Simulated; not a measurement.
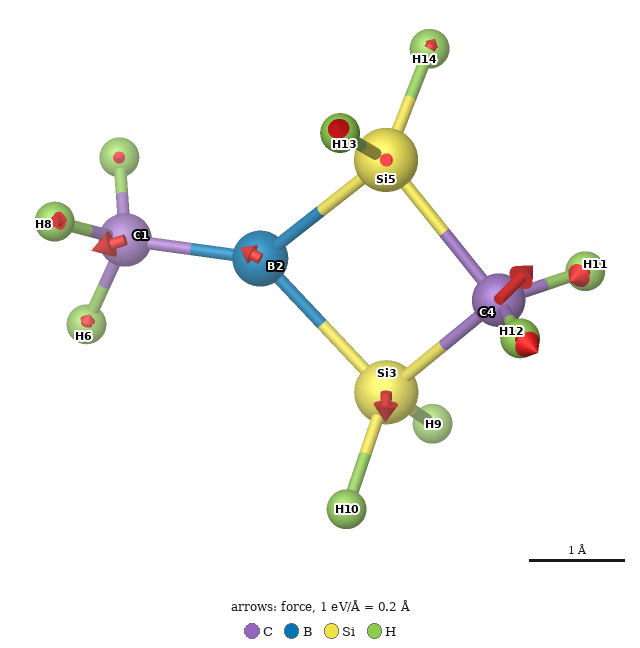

Starting geometry of C2H9BSi2 (coarse preliminary run) with the computed forces as red arrows. A ball-and-stick model, seen at a tilt.

The start comes from a force field.

Computed with RKS PBE-D4/def2-SVP.

The input:
```yaml
crystal:
  periodic: [false, false, false]
  atoms:
    - {symbol: C, position_ang: [-1.059300, 1.945300, -0.500200]}
    - {symbol: B, position_ang: [-0.365200, 0.634000, -0.167300]}
    - {symbol: Si, position_ang: [0.766600, -0.033500, 1.253100]}
    - {symbol: C, position_ang: [0.983800, -1.660500, 0.416900]}
    - {symbol: Si, position_ang: [-0.171000, -1.148100, -0.994400]}
    - {symbol: H, position_ang: [-0.904200, 2.754400, 0.279800]}
    - {symbol: H, position_ang: [-2.172700, 1.805800, -0.569600]}
    - {symbol: H, position_ang: [-0.703500, 2.391300, -1.492900]}
    - {symbol: H, position_ang: [0.096400, -0.097500, 2.595700]}
    - {symbol: H, position_ang: [2.092500, 0.668900, 1.325800]}
    - {symbol: H, position_ang: [0.438700, -2.482300, 1.041300]}
    - {symbol: H, position_ang: [1.961700, -1.889900, 0.101500]}
    - {symbol: H, position_ang: [0.498900, -1.060000, -2.272700]}
    - {symbol: H, position_ang: [-1.475700, -1.857100, -0.988200]}
basis:
  gaussian: {orbitals: def2-SVP}
hamiltonian: {xc: pbe, dispersion: d4}
relax: {f_tol: 0.03, max_steps: 200}
```

Command:
```bash
dft run in.yaml --threads 4 --pin off --events-out ev --progress --plain --max-ram 10444MiB
```

Q: What follows when this structure is relaxed?

A: It isn't relaxed: the largest force vector, on C4, is 3.46 eV/Å. The final displacements follow the starting forces only in part (cosine between the two patterns 0.43). H9 moves most after the best rigid fit: 0.22 Å. By element the largest moves are H 0.22 Å, C 0.13 Å, Si 0.11 Å, B 0.10 Å. Some distances before and after: B2–Si3 1.935 → 2.055 Å, Si3–C4 1.842 → 1.928 Å, B2–Si5 1.974 → 2.058 Å, Si5–H13 1.446 → 1.514 Å. Bond angles that change, for instance: H13–Si5–H14 116.1° → 106.9°, H11–C4–H12 116.1° → 107.6°, Si5–C4–H11 107.7° → 113.6°. After 5 geometry steps the energy has fallen by 0.588 eV. The largest force component goes from 2.6 to 0.013 eV/Å. The run took 11 s on 4 threads of Arm Neoverse V1, on a shared host.
